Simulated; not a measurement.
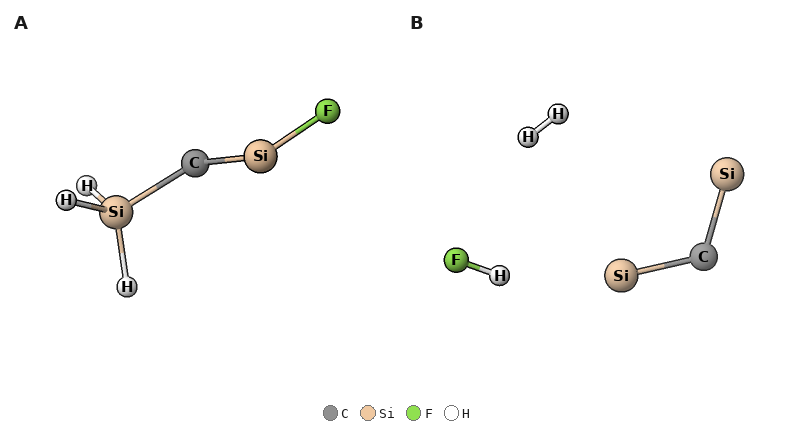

2 stationary structures of one formula. Geometries: PBE0-D4/def2-TZVP. Electronic energies: r2SCAN-D4/def2-TZVPP, without zero-point energy. No frequency run is at hand to confirm each as a minimum. Each is one conformer, not always the lowest.

Which structure is the most stable?

Answer. A is lowest (Cs); B lies 39.4 kcal/mol above it (Cs).

Time and hardware: of two timed runs behind this (r2SCAN-D4/def2-TZVPP), the shorter needed 2.7 s of wall time and the longer 3.1 s, on 2 threads of Intel Xeon Platinum 8375C. Shared hosts; development build.
